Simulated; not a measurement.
**Te: one candidate structure**

Aim: relax Te from this start, black phosphorus type (Cmce, No. 64), and see where it ends.

Program: an electronic-structure code. Level of theory: DFT r2SCAN, scalar-relativistic, plane waves, PAW. These are calculated values, not measurements.

## Step 1: The system as given

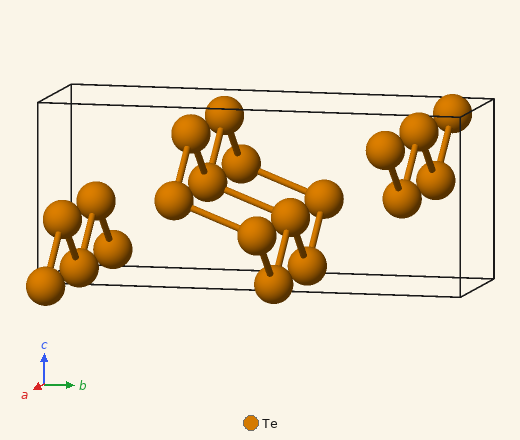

The starting structure, seen slightly off an axis (tellurium orange). 2×1×1 cells are drawn. The cell drawn here is the conventional one.

Coordinates:

```cif
data_structure
_symmetry_space_group_name_H-M 'Cmce'
_symmetry_Int_Tables_number 64
_cell_length_a 4.0510
_cell_length_b 12.8507
_cell_length_c 5.3606
_cell_angle_alpha 90.000
_cell_angle_beta 90.000
_cell_angle_gamma 90.000
_cell_volume 279.07
loop_
_atom_site_label
_atom_site_type_symbol
_atom_site_symmetry_multiplicity
_atom_site_Wyckoff_symbol
_atom_site_fract_x
_atom_site_fract_y
_atom_site_fract_z
_atom_site_occupancy
Te1 Te 8 f 0.00000 0.90200 0.91000 1
```

## Step 2: A first look at the start

File input.yaml:

```yaml
crystal:
  lattice:
    - [2.025521592, -6.425370609, 0.0]
    - [2.025521592, 6.425370609, 0.0]
    - [0.0, 0.0, 5.3605949081]
  atoms:
    - { symbol: Te, position: [0.098, 0.902, 0.91] }
    - { symbol: Te, position: [0.598, 0.402, 0.59] }
    - { symbol: Te, position: [0.902, 0.098, 0.09] }
    - { symbol: Te, position: [0.402, 0.598, 0.41] }
basis:
  ecutwfc: 500
kpoints:
  mp_grid: { grid: [6, 6, 4] }
hamiltonian:
  xc: r2scan
scf:
  occupations: { method: gaussian, width: 0.1 }
  lower_state_search: "off"
output:
  forces: true
  stress: true
  eigenvalues: true
```

What it wrote, cut to the lines that bear on the results:

```text
[...]
SCF converged after 8 iterations
Free energy (F): -27974.946856 eV
[...]
E sigma→0 (E₀):  -27974.936565 eV
Entropy (-TS):   -0.020582 eV (-5.146 meV/atom)
Fermi energy:    9.129010 eV
[...]
--- Forces (eV/Å), atoms counted from 1 ---
  atom   1  Te     0.00000000    -2.67447450     2.19525824
  atom   2  Te     0.00000000    -2.67447450    -2.19525824
  atom   3  Te     0.00000000     2.67447450    -2.19525824
  atom   4  Te     0.00000000     2.67447450     2.19525824
[...]
--- Stress (GPa, compression-positive) ---
       19.186707       0.000000       0.000000
        0.000000      14.320209       0.000000
        0.000000       0.000000      14.141648
  P = ⅓ Tr σ = 15.8829 GPa (158.829 kbar)
--- Band table (eV; the first three rows and the last of 39) ---
[...]
```

It took 34 s on 1 thread of an x86-64 CPU, shared host; peak memory 0.98 GiB.

Read-out: pressure 15.9 GPa, largest force 3.46 eV/Å, gap on this mesh none (metal). With stress or forces this large, a rough relaxation on a coarse mesh goes ahead of the careful one.

[end of part 1 of 3]
